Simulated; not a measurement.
Geometry relaxation, with input and output: GePH3Cl4 (part 1 of 2)

GePH3Cl4, computed with RKS B3LYP-D4/def2-SVP.

The input holds or restrains some coordinates. It belongs to a series of runs on one base structure; here: pulled along the bonds that form and break, towards end B. Figures and captions count atoms from 1; the log counts them from 0 in places.

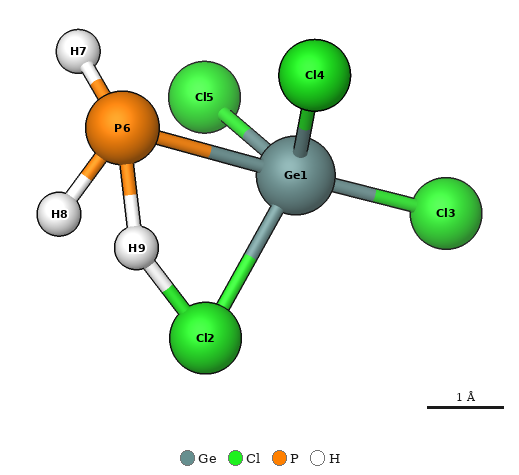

Fig. 1: The starting structure (ball-and-stick view, seen at a tilt; atoms are numbered from 1 in the order of the input). Sticks mark near contacts.

## Key numbers

```json
{"quantity": "outcome", "value": "converged under the restraints of the input"}
{"quantity": "total energy", "value": "−115928.3631 eV"}
{"quantity": "mean-field energy", "value": "−115927.6740 eV"}
{"quantity": "largest force (length of the vector) at the end, held atoms and coordinates included", "value": "1.159 eV/Å"}
{"quantity": "hardware", "value": "4 threads of Arm Neoverse V2, 24 GiB of memory available, shared host"}
{"quantity": "wall time", "value": "63 s (CPU time 3.9 min)"}
{"quantity": "peak memory", "value": "0.43 GiB"}
```

## The input
```yaml
crystal:
  periodic: [false, false, false]
  atoms:
    - { symbol: Ge, position_ang: [0.0, 0.0, 0.0] }
    - { symbol: Cl, position_ang: [0.0, 0.0, 2.57] }
    - { symbol: Cl, position_ang: [2.0935, 0.0, -0.7393] }
    - { symbol: Cl, position_ang: [-1.0456, 1.8115, -0.7393] }
    - { symbol: Cl, position_ang: [-1.0456, -1.8115, -0.7393] }
    - { symbol: P, position_ang: [-2.4389, 0.0, 0.8104] }
    - { symbol: H, position_ang: [-3.2053, -0.8853, 0.0071] }
    - { symbol: H, position_ang: [-2.4887, -0.4268, 2.1638] }
    - { symbol: H, position_ang: [-1.4561, 0.0, 2.0743] }
basis:
  gaussian: { orbitals: def2-SVP }
hamiltonian:
  xc: b3lyp
  dispersion: d4
relax:
  f_tol: 0.15
  max_steps: 25
  restrain:
    - { distance: [0, 5], at: 2.27, k: 30.0 }
    - { distance: [8, 1], at: 1.37, k: 30.0 }
    - { distance: [0, 1], at: 3.42, k: 30.0 }
    - { distance: [8, 5], at: 2.62, k: 30.0 }
```

Launch command:
```bash
dft run input.yaml --threads 4 --pin off --max-ram 5120MiB --backend cpu --events-out ev --progress --plain --runs-dir out
```

## Output
```
The last accepted step is kept in [file] (removed where the run ends without a failure and the disk answers)
Engine: dft, aarch64-unknown-linux-gnu
Functional definition: B3LYP
  parameter a0 = 0.2
  parameter ax = 0.72
  parameter ac = 0.81
  exchange = (1 - a0 - ax)*slater_x + ax*b88_x + a0*exact_x
  correlation = (1 - ac)*vwn_rpa_c + ac*lyp_c
1352 factors; integrals over basis functions are off by at most 3.9e-4 eV
mean field evaluation 1: about -115919.6475 eV, gradient 3.1e1 eV
mean field evaluation 2: about -115901.0569 eV, gradient 7.8e1 eV
mean field evaluation 4: about -115922.1197 eV, gradient 5.9e0 eV
mean field evaluation 8: about -115922.2582 eV, gradient 2.8e-1 eV
mean field evaluation 16: about -115922.2585 eV, gradient 9.2e-5 eV
mean field -115922.25851655 eV, -4260.0644255541 hartree, gradient 2.8e-5 eV, S^2 0.000000; 0 other end points of the search recorded, 0 dependent functions left out
the calculation of the forces begins
reference -115922.25878169 eV, -4260.0644352981 hartree; 59, 59 occupied and 78, 78 virtual orbitals, 1352 factors
relax step   1: F+E_penalty+E_count = -115922.98819547 eV  Δ(F+E_penalty+E_count) = +0.000e0 eV  max|allowed force component| = 2.713e0 eV/Å  E_restraint = 28.18592193 eV  max|allowed force component, restraints' pulls added| = 2.814e1 eV/Å  Δτ_max = 0.0000 Å  (31 SCF iters, accepted)
  distance Ge 0 - P 5 = 2.5700 Å
  distance H 8 - Cl 1 = 1.5382 Å
  distance Ge 0 - Cl 1 = 2.5700 Å
  distance H 8 - P 5 = 1.6010 Å
these checks for a lower state are left out or cut short: starts, cluster_reference, orbital_swaps, neighbouring_geometries, increment
1352 factors; integrals over basis functions are off by at most 7.9e-4 eV
mean field -115923.14801581 eV, -4260.0971140492 hartree, gradient 1.5e-5 eV, S^2 0.000000; 0 other end points of the search recorded, 0 dependent functions left out
[... from here on the field's lines of each further geometry are left out, up to the last ...]
relax step   2: F+E_penalty+E_count = -115923.85553767 eV  Δ(F+E_penalty+E_count) = -8.673e-1 eV  max|allowed force component| = 2.417e0 eV/Å  E_restraint = 13.03852609 eV  max|allowed force component, restraints' pulls added| = 1.885e1 eV/Å  Δτ_max = 0.1947 Å  (37 SCF iters, accepted)
relax step   3: F+E_penalty+E_count = -115924.24206230 eV  Δ(F+E_penalty+E_count) = -3.865e-1 eV  max|allowed force component| = 4.239e0 eV/Å  E_restraint = 4.54716257 eV  max|allowed force component, restraints' pulls added| = 1.004e1 eV/Å  Δτ_max = 0.1947 Å  (33 SCF iters, accepted)
relax step   4: F+E_penalty+E_count = -115925.21520738 eV  Δ(F+E_penalty+E_count) = -9.731e-1 eV  max|allowed force component| = 3.956e0 eV/Å  E_restraint = 0.74122713 eV  max|allowed force component, restraints' pulls added| = 3.640e0 eV/Å  Δτ_max = 0.1946 Å  (32 SCF iters, accepted)
relax step   5: F+E_penalty+E_count = -115926.48251022 eV  Δ(F+E_penalty+E_count) = -1.267e0 eV  max|allowed force component| = 2.091e0 eV/Å  E_restraint = 0.09276596 eV  max|allowed force component, restraints' pulls added| = 1.182e0 eV/Å  Δτ_max = 0.1948 Å  (34 SCF iters, accepted)
relax step   6: F+E_penalty+E_count = -115927.02592091 eV  Δ(F+E_penalty+E_count) = -5.434e-1 eV  max|allowed force component| = 1.082e0 eV/Å  E_restraint = 0.06080542 eV  max|allowed force component, restraints' pulls added| = 6.459e-1 eV/Å  Δτ_max = 0.1952 Å  (29 SCF iters, accepted)
relax step   7: F+E_penalty+E_count = -115927.33806103 eV  Δ(F+E_penalty+E_count) = -3.121e-1 eV  max|allowed force component| = 1.376e0 eV/Å  E_restraint = 0.03810646 eV  max|allowed force component, restraints' pulls added| = 5.378e-1 eV/Å  Δτ_max = 0.1957 Å  (28 SCF iters, accepted)
relax step   8: F+E_penalty+E_count = -115927.59799927 eV  Δ(F+E_penalty+E_count) = -2.599e-1 eV  max|allowed force component| = 1.502e0 eV/Å  E_restraint = 0.02822949 eV  max|allowed force component, restraints' pulls added| = 6.238e-1 eV/Å  Δτ_max = 0.1916 Å  (29 SCF iters, accepted)
relax step   9: F+E_penalty+E_count = -115927.80238973 eV  Δ(F+E_penalty+E_count) = -2.044e-1 eV  max|allowed force component| = 1.624e0 eV/Å  E_restraint = 0.02444137 eV  max|allowed force component, restraints' pulls added| = 9.461e-1 eV/Å  Δτ_max = 0.1949 Å  (28 SCF iters, accepted)
relax step  10: F+E_penalty+E_count = -115927.93425634 eV  Δ(F+E_penalty+E_count) = -1.319e-1 eV  max|allowed force component| = 1.480e0 eV/Å  E_restraint = 0.02546244 eV  max|allowed force component, restraints' pulls added| = 6.405e-1 eV/Å  Δτ_max = 0.1999 Å  (28 SCF iters, accepted)
relax step  11: F+E_penalty+E_count = -115928.02978796 eV  Δ(F+E_penalty+E_count) = -9.553e-2 eV  max|allowed force component| = 1.538e0 eV/Å  E_restraint = 0.02382747 eV  max|allowed force component, restraints' pulls added| = 8.474e-1 eV/Å  Δτ_max = 0.1950 Å  (28 SCF iters, accepted)
relax step  12: F+E_penalty+E_count = -115928.10831365 eV  Δ(F+E_penalty+E_count) = -7.853e-2 eV  max|allowed force component| = 1.342e0 eV/Å  E_restraint = 0.02571206 eV  max|allowed force component, restraints' pulls added| = 4.472e-1 eV/Å  Δτ_max = 0.2000 Å  (28 SCF iters, accepted)
relax step  13: F+E_penalty+E_count = -115928.15368252 eV  Δ(F+E_penalty+E_count) = -4.537e-2 eV  max|allowed force component| = 1.168e0 eV/Å  E_restraint = 0.02882903 eV  max|allowed force component, restraints' pulls added| = 9.290e-2 eV/Å  Δτ_max = 0.2000 Å  (28 SCF iters, accepted)
relax step  14: F+E_penalty+E_count = -115928.13791540 eV  Δ(F+E_penalty+E_count) = +1.577e-2 eV  max|allowed force component| = 1.581e0 eV/Å  E_restraint = 0.02361905 eV  max|allowed force component, restraints' pulls added| = 1.143e0 eV/Å  Δτ_max = 0.1904 Å  (28 SCF iters, rejected (line search))
relax step  15: F+E_penalty+E_count = -115928.15570688 eV  Δ(F+E_penalty+E_count) = -2.024e-3 eV  max|allowed force component| = 1.250e0 eV/Å  E_restraint = 0.02396231 eV  max|allowed force component, restraints' pulls added| = 3.432e-1 eV/Å  Δτ_max = 0.0932 Å  (29 SCF iters, accepted)
relax step  16: F+E_penalty+E_count = -115928.17141071 eV  Δ(F+E_penalty+E_count) = -1.570e-2 eV  max|allowed force component| = 1.187e0 eV/Å  E_restraint = 0.02716450 eV  max|allowed force component, restraints' pulls added| = 1.741e-1 eV/Å  Δτ_max = 0.1000 Å  (28 SCF iters, accepted)
relax step  17: F+E_penalty+E_count = -115928.18449744 eV  Δ(F+E_penalty+E_count) = -1.309e-2 eV  max|allowed force component| = 1.239e0 eV/Å  E_restraint = 0.02922086 eV  max|allowed force component, restraints' pulls added| = 3.928e-1 eV/Å  Δτ_max = 0.1208 Å  (28 SCF iters, accepted)
relax step  18: F+E_penalty+E_count = -115928.22236538 eV  Δ(F+E_penalty+E_count) = -3.787e-2 eV  max|allowed force component| = 1.036e0 eV/Å  E_restraint = 0.04167081 eV  max|allowed force component, restraints' pulls added| = 3.227e-1 eV/Å  Δτ_max = 0.1916 Å  (26 SCF iters, accepted)
relax step  19: F+E_penalty+E_count = -115928.25997908 eV  Δ(F+E_penalty+E_count) = -3.761e-2 eV  max|allowed force component| = 1.070e0 eV/Å  E_restraint = 0.05814031 eV  max|allowed force component, restraints' pulls added| = 6.319e-1 eV/Å  Δτ_max = 0.1960 Å  (28 SCF iters, accepted)
relax step  20: F+E_penalty+E_count = -115928.30663370 eV  Δ(F+E_penalty+E_count) = -4.665e-2 eV  max|allowed force component| = 1.125e0 eV/Å  E_restraint = 0.03125361 eV  max|allowed force component, restraints' pulls added| = 1.889e-1 eV/Å  Δτ_max = 0.2000 Å  (27 SCF iters, accepted)
relax step  21: F+E_penalty+E_count = -115928.34460902 eV  Δ(F+E_penalty+E_count) = -3.798e-2 eV  max|allowed force component| = 1.137e0 eV/Å  E_restraint = 0.02689815 eV  max|allowed force component, restraints' pulls added| = 1.219e-1 eV/Å  Δτ_max = 0.1990 Å  (26 SCF iters, accepted)
relax step  22: F+E_penalty+E_count = -115928.34683348 eV  Δ(F+E_penalty+E_count) = -2.224e-3 eV  max|allowed force component| = 1.274e0 eV/Å  E_restraint = 0.02671307 eV  max|allowed force component, restraints' pulls added| = 3.737e-1 eV/Å  Δτ_max = 0.1965 Å  (26 SCF iters, accepted)
the calculation of the forces begins
reference -115927.67400152 eV, -4260.2634409560 hartree; 59, 59 occupied and 78, 78 virtual orbitals, 1353 factors
relax step  23: F+E_penalty+E_count = -115928.36283801 eV  Δ(F+E_penalty+E_count) = -1.600e-2 eV  max|allowed force component| = 1.130e0 eV/Å  E_restraint = 0.02446367 eV  max|allowed force component, restraints' pulls added| = 8.969e-2 eV/Å  Δτ_max = 0.2000 Å  (27 SCF iters, accepted)
  distance Ge 0 - P 5 = 2.2888 Å
  distance H 8 - Cl 1 = 1.3354 Å
  distance Ge 0 - Cl 1 = 3.4285 Å
  distance H 8 - P 5 = 2.6228 Å
1353 factors; integrals over basis functions are off by at most 7.1e-4 eV
mean field evaluation 192: about -115927.6737 eV, gradient 4.8e-5 eV
```

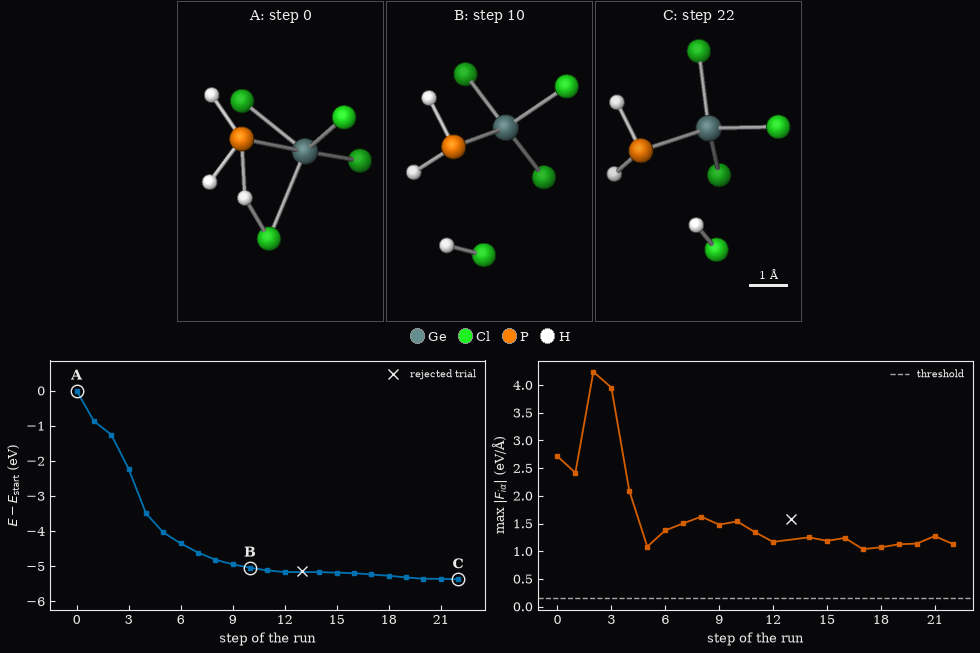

Fig. 2: Frames of the restrained relaxation (ball-and-stick view, seen at a tilt) above the curves, on which the letters mark them (the first geometry is step 0 here and step 1 in the log).

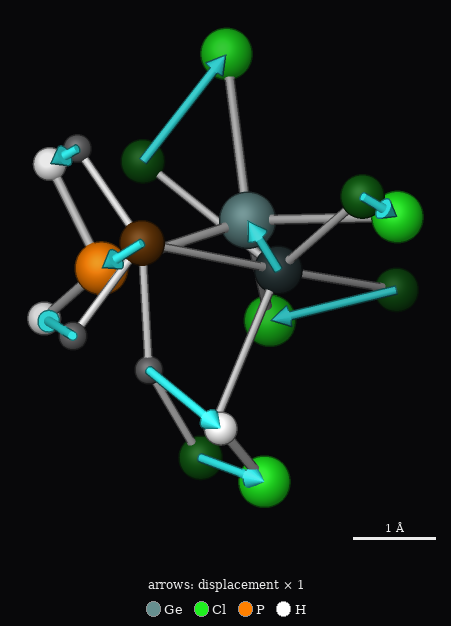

Fig. 3: Start (faint) and end (solid) with the displacements as teal arrows, at true length (ball-and-stick view, seen at a tilt). The two geometries are laid on each other by the best rigid fit. The largest move after the best rigid fit is that of Cl5, 1.67 Å. Largest moves by element: Cl 1.67 Å, H 1.59 Å, Ge 0.76 Å, P 0.68 Å. Distances before and after: P6–H9 1.601 → 2.623 Å, Ge1–Cl2 2.570 → 3.429 Å, Ge1–P6 2.570 → 2.289 Å, Cl2–H9 1.538 → 1.335 Å. Bonds break: Ge1–Cl2 (2.57 → 3.43 Å), P6–H9 (1.60 → 2.62 Å). Among the angles that change: Cl3–Ge1–P6 178.9° → 114.5°, Cl4–Ge1–P6 70.0° → 111.4°, Cl5–Ge1–P6 70.0° → 109.8°. The energy falls by 5.375 eV in 22 geometry steps. The largest force component goes from 2.7 to 1.1 eV/Å. The line search rejected the trial step at point 13 (counted from 0) and went back. (Atoms are counted from 1 in the order of the input.)

```
mean field -115927.67372655 eV, -4260.2634308511 hartree, gradient 1.9e-5 eV, S^2 0.000000; 1 other end points of the search recorded, 0 dependent functions left out
the calculation of the forces begins
reference -115927.67400152 eV, -4260.2634409560 hartree; 59, 59 occupied and 78, 78 virtual orbitals, 1353 factors
Total energy: -115928.36311298 eV, -4260.2887653351 hartree
Atom 0 at    -0.667176    -0.161662    -0.336952 Å, force     0.356503    -0.048783    -0.612127 eV/Å
Atom 1 at     0.067721     0.990881     2.807286 Å, force    -1.018416     0.359005     0.126681 eV/Å
Atom 2 at     1.186862    -1.143055     0.177314 Å, force     0.017325    -0.001780     0.006152 eV/Å
Atom 3 at    -0.302160     1.942379    -0.669320 Å, force     0.004577     0.015379     0.021294 eV/Å
Atom 4 at    -1.240282    -0.955984    -2.280040 Å, force    -0.008924    -0.000967    -0.006651 eV/Å
Atom 5 at    -2.363322    -0.487734     1.164911 Å, force    -0.529726    -0.108060     0.367324 eV/Å
Atom 6 at    -3.224218    -1.090310     0.198042 Å, force     0.059873    -0.036335     0.000969 eV/Å
Atom 7 at    -1.819474    -1.715939     1.647489 Å, force    -0.011678     0.030685    -0.052144 eV/Å
Atom 8 at    -1.224652     1.309325     2.698969 Å, force     1.130466    -0.209142     0.148502 eV/Å
Dipole moment:    -0.508231    -0.110444     0.367357 e Å
```

## Trajectory as extended XYZ (Å, eV, eV/Å), 23 frames, from step=1 to step=23
```
9
Properties=species:S:1:pos:R:3:forces:R:3 step=1 energy=-115922.98819
Ge    0.0000    0.0000    0.0000   -1.4568   0.0418  -0.0619
Cl    0.0000    0.0000    2.5700    0.6029   0.3258   0.6855
Cl    2.0935    0.0000   -0.7393   -0.8184   0.0150   0.5016
Cl   -1.0456    1.8115   -0.7393    1.5492   1.2057  -1.4502
Cl   -1.0456   -1.8115   -0.7393    1.6206  -1.6974  -1.7039
P    -2.4389    0.0000    0.8104   -2.4364   2.7127  -1.1667
H    -3.2053   -0.8853    0.0071   -0.1777  -0.6913   0.9297
H    -2.4887   -0.4268    2.1638   -1.2444  -1.5780   0.8463
H    -1.4561    0.0000    2.0743    2.3610  -0.3343   1.4195
9
Properties=species:S:1:pos:R:3:forces:R:3 step=2 energy=-115923.85554
Ge   -0.0782    0.0000   -0.1263   -0.4264   0.0294   0.8396
Cl    0.0071    0.0033    2.7390   -0.6517   0.2213   0.0244
Cl    2.0812    0.0001   -0.7348   -1.0901   0.0168   0.4102
Cl   -1.0350    1.8322   -0.7600    1.3466   2.0343  -2.0503
Cl   -1.0342   -1.8364   -0.7620    1.1113  -2.1749  -2.0038
P    -2.4815    0.0261    0.6847   -0.8364   2.2858   2.4165
H    -3.2176   -0.9030    0.0036   -0.7806  -1.5430   0.0846
H    -2.4976   -0.4312    2.1400   -0.7307  -0.6750  -1.1085
H    -1.3308   -0.0032    2.2234    2.0580  -0.1946   1.3872
9
Properties=species:S:1:pos:R:3:forces:R:3 step=3 energy=-115924.24206
Ge   -0.1617    0.0017   -0.2199    0.5676  -0.0859   1.2456
Cl    0.0177    0.0057    2.8769    0.0834   0.1365   0.1227
Cl    2.0608    0.0005   -0.7291   -1.4651   0.0157   0.4144
Cl   -1.0182    1.8671   -0.7937    1.2363   2.5077  -2.2499
Cl   -1.0240   -1.8694   -0.7912    0.9112  -2.4282  -2.1100
P    -2.5050    0.0556    0.5726   -0.6388   1.8561   4.2394
H    -3.2309   -0.9297   -0.0007   -0.8635  -1.8719  -0.2424
H    -2.5029   -0.4318    2.1078   -0.5394  -0.0455  -2.0795
H    -1.2226   -0.0119    2.3850    0.7082  -0.0844   0.6596
```
